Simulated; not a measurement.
# Gap series from Ag(100) / 4.0 Å vacuum / Ag(100)

Aim: how fast does the conductance fall with the vacuum gap, starting from Ag(100) / 4.0 Å vacuum / Ag(100)?

Main program and level: unnamed code; plane-wave DFT, PBE, PAW files; density and current solved under bias between two reservoirs (Landauer), atoms on ideal sites; PAW set soft_1.

## 1. The starting structure

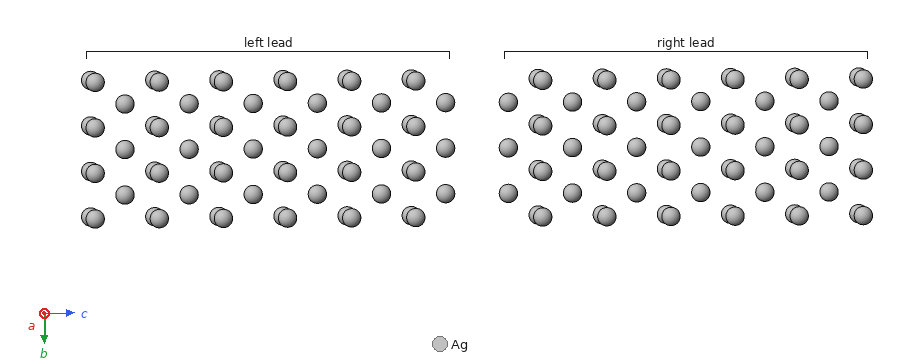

Start, viewed from the side, with the c axis across the page; silver light grey. 1×3×1 cells are drawn. Some periodic images of atoms are drawn too.

The cell holds 24 atoms: 24 Ag. Its edges and angles: a = 2.889 Å, b = 2.889 Å, c = 62.948 Å, α = 90.0°, β = 90.0°, γ = 90.0°. It derives from Ag. Regions: left lead, 12 atoms (12 Ag); right lead, 12 atoms (12 Ag). Vacuum lies along c.

## 2. The sweep at 4.0 Å

The density is solved on a 7×7 mesh with one point along the slab's normal, since vacuum closes the cell; the transmission takes a finer 14×14 mesh, because tunnelling weighs small parts of the zone. The current is taken at 300 K, and the energy step of 0.036 eV resolves that Fermi function; the density is filled with the wider smearing of 0.1 eV, which the coarser mesh needs. The outer part of each lead acts as a reservoir.

input.yaml reads:

```yaml
crystal:
  lattice:
    - [2.8893797293, 0.0, 0.0]
    - [0.0, 2.8893797293, 0.0]
    - [0.0, 0.0, 62.9482]
  atoms:
    - { symbol: Ag, position: [0.0, 0.0, 0.1112025443] }
    - { symbol: Ag, position: [0.5, 0.5, 0.1436593898] }
    - { symbol: Ag, position: [0.0, 0.0, 0.1761162353] }
    - { symbol: Ag, position: [0.5, 0.5, 0.2085730807] }
    - { symbol: Ag, position: [0.0, 0.0, 0.2410299262] }
    - { symbol: Ag, position: [0.5, 0.5, 0.2734867717] }
    - { symbol: Ag, position: [0.0, 0.0, 0.3059436171] }
    - { symbol: Ag, position: [0.5, 0.5, 0.3384004626] }
    - { symbol: Ag, position: [0.0, 0.0, 0.3708573081] }
    - { symbol: Ag, position: [0.5, 0.5, 0.4033141535] }
    - { symbol: Ag, position: [0.0, 0.0, 0.435770999] }
    - { symbol: Ag, position: [0.5, 0.5, 0.4682278445] }
    - { symbol: Ag, position: [0.5, 0.5, 0.5317721555] }
    - { symbol: Ag, position: [0.0, 0.0, 0.564229001] }
    - { symbol: Ag, position: [0.5, 0.5, 0.5966858465] }
    - { symbol: Ag, position: [0.0, 0.0, 0.6291426919] }
    - { symbol: Ag, position: [0.5, 0.5, 0.6615995374] }
    - { symbol: Ag, position: [0.0, 0.0, 0.6940563829] }
    - { symbol: Ag, position: [0.5, 0.5, 0.7265132283] }
    - { symbol: Ag, position: [0.0, 0.0, 0.7589700738] }
    - { symbol: Ag, position: [0.5, 0.5, 0.7914269193] }
    - { symbol: Ag, position: [0.0, 0.0, 0.8238837647] }
    - { symbol: Ag, position: [0.5, 0.5, 0.8563406102] }
    - { symbol: Ag, position: [0.0, 0.0, 0.8887974557] }
kpoints:
  mp_grid: { grid: [7, 7, 1] }
hamiltonian:
  xc: pbe
  pseudopotentials: { kind: paw, paw: { folder: soft_1 } }
scf:
  occupations: { method: fermi_dirac, width: 0.1 }
  max_iter: 80
output:
  current_voltage:
    leads: [[5, 7], [17, 19]]
    bias: [0.4, 0.8]
    kmesh: [14, 14]
    de: 0.036
    electrode_ends: [11, 12]
  write_potential: true
  write_density: true
  volumetric_format: npy
  elf: true
```

Started as:

```
$ dft run input.yaml --threads 4 --pin off --max-ram 15360MiB --backend cpu --events-out ev --progress --plain --runs-dir out
```

Numbers of over 12 decimals in the logs are rounded to 6 here.

What it wrote:

```text
Engine: dft, x86_64-unknown-linux-gnu
Pseudopotentials: kind: paw
Pseudopotential: Ag, paw, valence charge 19, recommended cutoff 420 eV (normal), soft_1/Ag.paw
Functional definition: PBE
  parameter kappa = 0.804
  parameter beta = 0.066725
  exchange = pbe_x(kappa = kappa, mu = beta*pi^2/3)
  correlation = pbe_c(beta = beta)
Crystal: 24 atoms, lattice volume = 525.524 Å³
Basis set: ecut = 420 eV, 10199 PW (Γ)
Bands: 274, of which v1, the nominal top of the filled ones, is band 228 counted from 1 (227 counted from 0)
Symmetry: 16 space group operations
Space group: P4/mmm (ITA 123), of the structure as read, at distance tolerance 8.1e-5 Å
k-points: 10 of 49
Non-local potential: Ag, projectors of the file, l = 0: 3, l = 1: 2, l = 2: 2, l = 3: 1
PAW form: soft (Blöchl's): semilocal exchange-correlation on the pseudo side does not see the compensation charge
PAW one-centre angular grid: Ag, 590 points (default); XC on 64 Gauss nodes
Initial density: superposition of atomic densities (neutral atoms: chi_scale 0, normalization atom)
Initial wavefunctions: pseudopotential atomic-orbital guess
Functional: x = pbe(κ = 0.804, μ = 0.219515), c = pbe(β = 0.066725)
SCF iter   1: F=—  HF=-182178.898930 eV  |F-HF|=—  |Δ(HF+E_count)|=         —  Δρ=5.99e-2  dr2=2.08e1  ethr=3.10e-3  ⟨swp⟩=5.3  Hψ=8780  notcnv=0  defer=177
preconditioner: auto → LDOS  [metal: Δε(μ)=0.176 eV  Ē_g=9.905 eV  σ=0.100 eV  W_gap=0.37  n_scr=176 (ndim 8)  ℏωp=26.3 eV  f_vac=0.206  D(μ)=5.78/eV (n_scr^D=28)  β→1.0]
SCF iter   2: F=—  HF=-182183.803935 eV  |F-HF|=—  |Δ(HF+E_count)|=    4.91e0  Δρ=8.73e-2  dr2=3.29e1  ethr=3.10e-3  ⟨swp⟩=2.6  Hψ=5745  notcnv=0  defer=308
SCF iter   3: F=—  HF=-182173.605703 eV  |F-HF|=—  |Δ(HF+E_count)|=    1.02e1  Δρ=1.57e-2  dr2=9.25e-1  ethr=3.10e-3  ⟨swp⟩=2.9  Hψ=5039  notcnv=0  defer=302
SCF iter   4: F=—  HF=-182173.360471 eV  |F-HF|=—  |Δ(HF+E_count)|=   2.45e-1  Δρ=1.09e-3  dr2=7.74e-3  ethr=2.03e-4  ⟨swp⟩=2.3  Hψ=5074  notcnv=0  defer=302
SCF iter   5: F=—  HF=-182173.361141 eV  |F-HF|=—  |Δ(HF+E_count)|=   6.69e-4  Δρ=5.92e-4  dr2=1.80e-3  ethr=1.70e-6  ⟨swp⟩=3.0  Hψ=5324  notcnv=0  defer=302
SCF iter   6: F=—  HF=-182173.360848 eV  |F-HF|=—  |Δ(HF+E_count)|=   2.93e-4  Δρ=1.26e-4  dr2=1.07e-4  ethr=3.95e-7  ⟨swp⟩=2.4  Hψ=3972  notcnv=0  defer=302
SCF iter   7: F=—  HF=-182173.360808 eV  |F-HF|=—  |Δ(HF+E_count)|=   3.99e-5  Δρ=4.39e-5  dr2=2.13e-5  ethr=2.34e-8  ⟨swp⟩=2.1  Hψ=3896  notcnv=0  defer=302
SCF iter   8: F=—  HF=-182173.360774 eV  |F-HF|=—  |Δ(HF+E_count)|=   3.41e-5  Δρ=1.35e-5  dr2=1.09e-6  ethr=4.67e-9  ⟨swp⟩=2.0  Hψ=3809  notcnv=0  defer=302
SCF iter   9: F=—  HF=-182173.360774 eV  |F-HF|=—  |Δ(HF+E_count)|=   3.30e-7  Δρ=4.23e-6  dr2=1.27e-7  ethr=2.19e-11  ⟨swp⟩=13.4  Hψ=12994  notcnv=0
SCF iter  10: F=-182173.360774 eV  HF=-182173.360774 eV  |F-HF|=7.42e-9  |Δ(HF+E_count)|=   2.18e-9  Δρ=1.82e-6  dr2=1.57e-8  ethr=2.19e-11  ⟨swp⟩=3.5  Hψ=6006  notcnv=0
SCF 1 converged in 10 iterations: F = -182173.360774 eV  dr2 = 1.57e-8
  greatest PAW one-centre occupation: 1.001 electrons in one spin orbital (limit 2), on the Ag atom at site 21 (counted from 0), in its partial waves of l = 0
bias +0 V, iteration  1: dr2 6.00e-2 eV, mean Fermi level 12.5085 eV
bias +0 V, iteration  2: dr2 7.42e-3 eV, mean Fermi level 12.5039 eV
bias +0 V, iteration  3: dr2 2.20e-4 eV, mean Fermi level 12.5065 eV
bias +0 V, iteration  4: dr2 2.87e-5 eV, mean Fermi level 12.5072 eV
bias +0 V, iteration  5: dr2 1.90e-6 eV, mean Fermi level 12.5076 eV
bias +0 V, iteration  6: dr2 1.70e-7 eV, mean Fermi level 12.5078 eV
bias +0 V, iteration  7: dr2 3.03e-8 eV, mean Fermi level 12.5079 eV
bias +0.4 V, iteration  1: dr2 1.26e1 eV, mean Fermi level 12.5204 eV
bias +0.4 V, iteration  2: dr2 1.98e0 eV, mean Fermi level 12.5106 eV
bias +0.4 V, iteration  3: dr2 4.62e-4 eV, mean Fermi level 12.5097 eV
bias +0.4 V, iteration  4: dr2 1.77e-4 eV, mean Fermi level 12.5090 eV
bias +0.4 V, iteration  5: dr2 2.15e-5 eV, mean Fermi level 12.5093 eV
bias +0.4 V, iteration  6: dr2 1.91e-6 eV, mean Fermi level 12.5092 eV
bias +0.4 V, iteration  7: dr2 2.09e-7 eV, mean Fermi level 12.5092 eV
bias +0.4 V, iteration  8: dr2 1.47e-8 eV, mean Fermi level 12.5092 eV
bias +0.8 V, iteration  1: dr2 1.35e-3 eV, mean Fermi level 12.5100 eV
bias +0.8 V, iteration  2: dr2 1.65e-4 eV, mean Fermi level 12.5091 eV
bias +0.8 V, iteration  3: dr2 1.00e-5 eV, mean Fermi level 12.5088 eV
bias +0.8 V, iteration  4: dr2 1.20e-5 eV, mean Fermi level 12.5089 eV
bias +0.8 V, iteration  5: dr2 2.28e-7 eV, mean Fermi level 12.5087 eV
bias +0.8 V, iteration  6: dr2 3.11e-8 eV, mean Fermi level 12.5087 eV
transmission: 116 of 1152 steps passed
transmission: 236 of 1152 steps passed
[...]
transmission: 1152 of 1152 steps passed
WARN: The output density's exchange-correlation potential varies sharply where the density is thin. Do not read a vacuum level from v_tot or v_xc, or from such a field of the output density. On a cell that repeats whose density bears no net charge and no dipole along the vacuum's axis use v_es (v_loc + v_h of the components); under efield.dipole_correction with no amplitude use v_es + v_field, which holds any externa [...]
SCF converged after 10 iterations
Free energy (F): -182173.360774 eV
Harris-Foulkes:  -182173.360774 eV  (|F-HF|=7.42e-9)
Internal energy: -182173.186657 eV  (E = F + TS)
E sigma→0 (E₀):  -182173.273716 eV
Entropy (-TS):   -0.174118 eV (-7.255 meV/atom)
Fermi energy:    12.494117 eV
--- Per-component energies (eV) ---
  E_band       = -7817.699144
  E_kinetic    = 11227.904785
  E_local      = -791490.493714  (includes V_loc(G=0)·N_el)
  E_nonlocal   = 761.993193
  E_hartree    = 394260.385258
  E_xc         = -3816.923088
  E_vxc        = -4831.018491  (∫ρ·V_xc dr)
  E_paw        = -94931.631082  (= ΣΔE_a)
  E_vpaw       = -12006.822873  (= ΣTr[D̂ρ^β])
  E_aug_tail   = 0.008956  (compensation charges beyond the density's cutoff)
  E_ewald      = 301815.569035
  E_smearing   = -0.174118  (= −TS)
  E_closure    = 0.000000  (closes the sum)
  Σ components = -182173.360774   (vs F -182173.360774, Δ=0.00e0)
--- Band table (eV; the first three rows and the last of 10) ---
  k-point 0: bands = [... 224 lower, 9.6549, 9.6549, 9.7043, 9.7043, 9.7064, 9.7064, 9.7279, 9.9072, ... 42 higher]
  k-point 1: bands = [... 224 lower, 9.6658, 9.6659, 9.6739, 9.6777, 9.8096, 9.9593, 10.5457, 10.7427, ... 42 higher]
  k-point 2: bands = [... 224 lower, 9.6014, 9.6061, 10.0413, 10.1623, 10.8601, 11.0214, 11.7861, 12.0010, ... 42 higher]
  k-point 9: bands = [... 224 lower, 14.7414, 14.7458, 15.1550, 15.1719, 15.3228, 15.3980, 15.7447, 15.7801, ... 42 higher]
--- Current–voltage curve ---
  leads      : [5, 7] from 7.00 to 29.47 and [17, 19] from 33.47 to 55.95 Å, reservoirs outside 21.30 and 41.65
  electrodes : end at 29.47 and 33.47 Å
  density    : 288 bands, filled at a thermal energy of 1.000e-1 eV; current at 300 K
  bias (V)   current (A)   every other point   every other energy   edges, levels   drop (V)   electrons moved   misfit (meV)   iterations
        +0      0.0000e0            0.0000e0             0.0000e0        0.0000e0     +0.000            0.00e0           89.9   7
      +0.4     9.0773e-6           9.2739e-6            9.0740e-6      9.5508e-11     +0.291           7.14e-3           92.7   8
      +0.8     1.8143e-5           1.8542e-5            1.8140e-5      1.1545e-10     +0.578           1.43e-2          100.5   6
  At 0 V the conductance is 2.2853e-5 S, 2.7373e14 S/m².
```

Wall time 3.9 min (4 threads of Intel Xeon Platinum 8488C (Sapphire Rapids), shared host); peak memory 4.6 GiB.

Numbers from this step:

```yaml
free_energy: -182173.3608 eV
energy_at_zero_smearing: -182173.2737 eV
fermi_energy: 12.49 eV
conductance_at_0_v: 2.74e14 S/m²
conductance_at_0_v_per_cell: 0.2949 G₀
current_at_0p4_v: 9.08e-6 A
voltage_drop_at_0p4_v: 0.2914 V
current_at_0p8_v: 1.81e-5 A
voltage_drop_at_0p8_v: 0.5776 V
cell_area: 8.349 Å²
i_v_at_the_lowest_positive_bias_per_cell: 0.2929 G₀
```

Cell area 8.349 Å². Table of current through one cell, I by bias:

```csv
bias (V),"current through one cell, I (μA)"
0.000,0
0.400,9.08
0.800,18.1
```

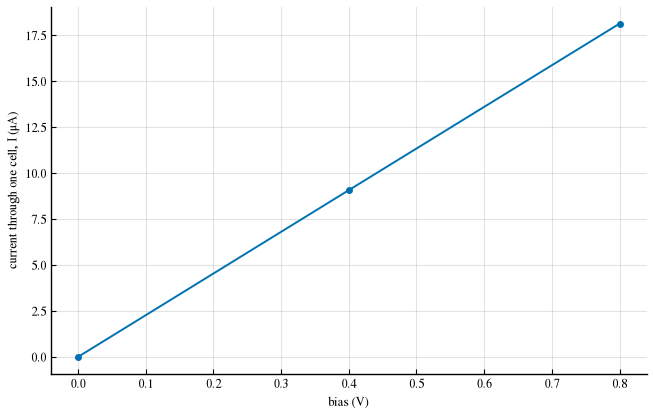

Current through one cell, I, plotted against bias.

Curves for up to five of the biases; the window between the two Fermi levels is ±V/2. Table of transmission per spin, zone mean by energy, zero at the mean Fermi level; read off at these points:

```
energy (eV)    0 V  0.4 V  0.8 V
       -0.6      -      -  0.232
       -0.5      -      -  0.241
       -0.4      -  0.245  0.252
       -0.3      -  0.261  0.260
       -0.2  0.272  0.272  0.271
       -0.1  0.283  0.284  0.276
        0.0  0.295  0.289  0.292
        0.1  0.308  0.304  0.304
        0.2  0.310  0.317  0.315
        0.3      -  0.319  0.327
        0.4      -  0.338  0.338
        0.5      -      -  0.348
        0.6      -      -  0.358
```

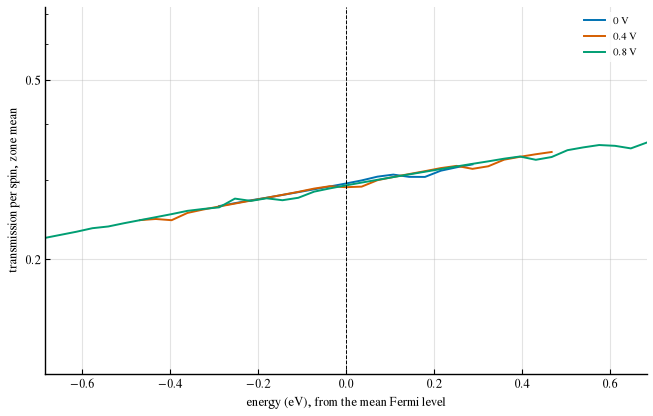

Transmission per spin, zone mean, plotted against energy.

The open channels of the leads at 0 V, zone mean by energy, zero at the Fermi level:

```csv
energy (eV),channels left,channels right
-0.288,0.923,0.923
-0.252,0.923,0.923
-0.216,0.923,0.923
-0.180,0.923,0.923
-0.144,0.883,0.883
-0.108,0.883,0.883
-0.072,0.883,0.883
-0.036,0.923,0.923
0.000,0.923,0.923
0.036,0.923,0.923
0.072,0.923,0.923
0.108,0.923,0.923
0.144,0.923,0.923
0.180,0.883,0.883
0.216,0.923,0.923
0.252,0.923,0.923
0.288,0.923,0.923
```

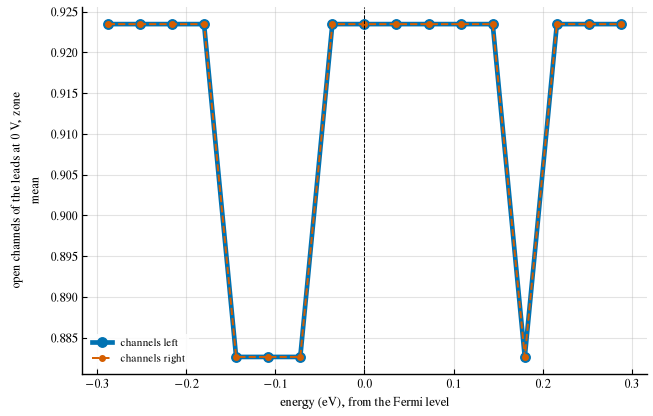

Open channels of the leads at 0 V, zone mean against energy.

Table of Hartree potential energy less that at 0 V, planar mean by z:

| z (Å) | 0.4 V (eV) | 0.8 V (eV) |
| --- | --- | --- |
| 0 | 1.8e-4 | 0.00604 |
| 5 | 0.175 | 0.360 |
| 10 | 0.189 | 0.378 |
| 15 | 0.161 | 0.324 |
| 20 | 0.153 | 0.303 |
| 25 | 0.149 | 0.294 |
| 30 | 0.149 | 0.294 |
| 35 | -0.144 | -0.289 |
| 40 | -0.140 | -0.277 |
| 45 | -0.148 | -0.296 |
| 50 | -0.177 | -0.357 |
| 55 | -0.195 | -0.395 |
| 60 | -0.106 | -0.210 |

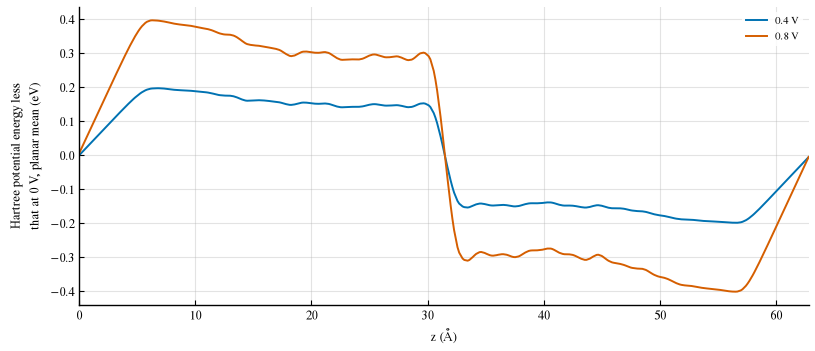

Hartree potential energy less that at 0 V, planar mean against z.

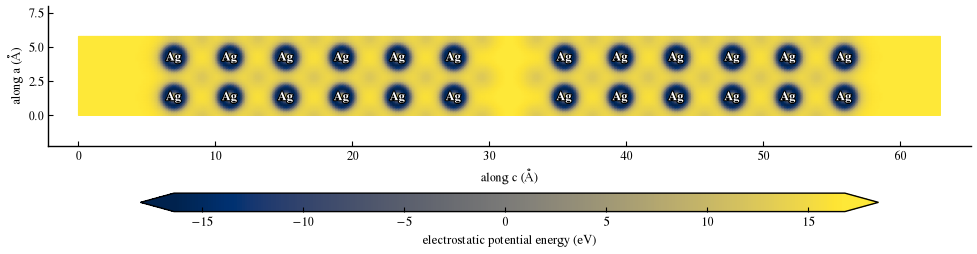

Electrostatic potential energy in the ca plane at fractional y = 0.000, with atoms of Ag within 0.2 Å of it. With pseudopotentials it is smooth inside the atoms' cores, unlike the true potential. The map starts off the cell's origin, so that atoms lie inside it.

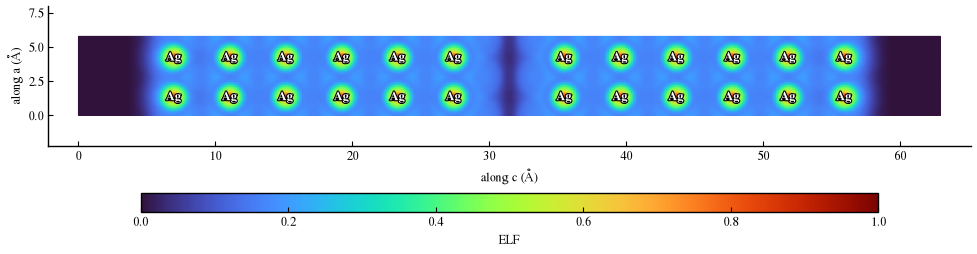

ELF in the ca plane at fractional y = 0.000, with atoms of Ag within 0.2 Å of it. It is the smooth field of the valence electrons, not physical close to the nuclei. The map starts off the cell's origin, so that atoms lie inside it.

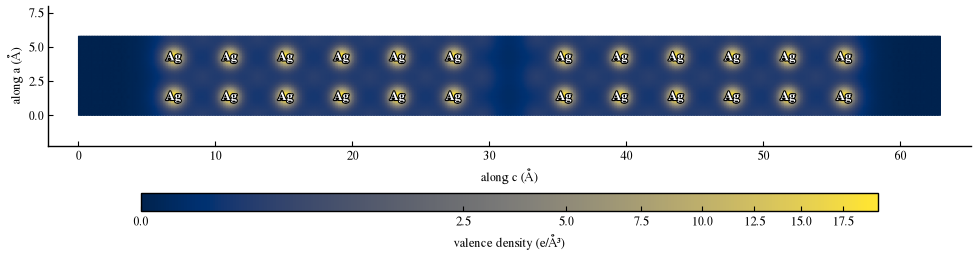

Valence density in the ca plane at fractional y = 0.000, with atoms of Ag within 0.2 Å of it. It is the smooth field of the valence electrons, not physical close to the nuclei. The map starts off the cell's origin, so that atoms lie inside it. The colour scale is stretched toward low values.

I/V at 0.4 V is 0.2929 G0 per cell.

By hand: at 0.8 V the transmission averages 0.293 per spin between −V/2 and V/2, so I ≈ G0 T V = 7.748×10⁻⁵ S × 0.293 × 0.8 V = 1.8e-5 A, against 1.8e-5 A from the program's sum.

(Continued in part 2 of 2.)

[Logs are printed without paths, hosts, clocks, repeated set-up lines and the standing remarks that a program may print on its own settings, such as how far it seeks lower states.]

[Hosts, paths, dates, database ids (printed as entryN), source tags and the programs' standing remarks are cut or masked in the printed files.]
